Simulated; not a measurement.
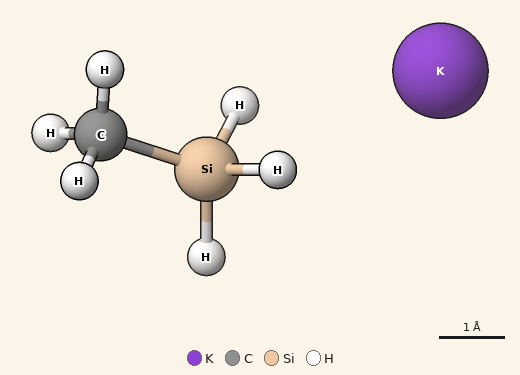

CH₆KSi (charge +1), before the relaxation. A ball-and-stick model, seen at a tilt.

Method: RKS PBE0-D4/def2-TZVP.

Input
```yaml
crystal:
  periodic: [false, false, false]
  atoms:
    - {symbol: K, position_ang: [0.532448, 1.982604, -3.523896]}
    - {symbol: C, position_ang: [-0.741752, -0.710444, 1.033302]}
    - {symbol: Si, position_ang: [0.530007, 0.139631, -0.047717]}
    - {symbol: H, position_ang: [-0.452175, -1.766032, 1.204976]}
    - {symbol: H, position_ang: [-1.746742, -0.693191, 0.567063]}
    - {symbol: H, position_ang: [-0.801920, -0.205599, 2.017903]}
    - {symbol: H, position_ang: [1.919486, 0.162518, 0.517071]}
    - {symbol: H, position_ang: [0.145602, 1.583722, -0.338743]}
    - {symbol: H, position_ang: [0.614946, -0.493108, -1.429959]}
basis:
  gaussian: {orbitals: def2-TZVP}
total_charge: 1
hamiltonian: {xc: pbe0, dispersion: d4}
relax: {f_tol: 0.005, max_steps: 200}
```

Command:
```bash
dft run in.yaml --threads 4 --pin off --events-out ev --progress --plain --max-ram 9574MiB
```

### What does the optimiser find from here?

Over 3 geometry steps the energy falls by 0.026 eV. The largest force component goes from 0.49 to 0.0048 eV/Å. The largest move after the best rigid fit is that of H5, 0.026 Å. Largest moves by element: H 0.026 Å, K 0.020 Å, C 0.013 Å, Si 0.006 Å. Some distances before and after: Si3–H8 1.522 → 1.504 Å, Si3–H7 1.500 → 1.482 Å, C2–Si3 1.873 → 1.855 Å, C2–H4 1.108 → 1.092 Å.

The structure at the end:

```xyz
9

K     0.5264    1.9706   -3.5091
C    -0.7336   -0.7043    1.0252
Si    0.5262    0.1394   -0.0433
H    -0.4512   -1.7459    1.1918
H    -1.7225   -0.6855    0.5638
H    -0.7973   -0.2093    1.9964
H     1.8990    0.1576    0.5137
H     0.1446    1.5654   -0.3311
H     0.6083   -0.4879   -1.4075
```

Limits of the set-up: the start holds two separate molecules, 3.2 Å apart at their closest, whose relative position is a soft coordinate.

Cost: the PBE0-D4/def2-TZVP relaxation behind this (9 atoms in its input) took 8 s (wall time) on 4 threads of Arm Neoverse V1. The host was shared, so the time is rough. The program was a development build.
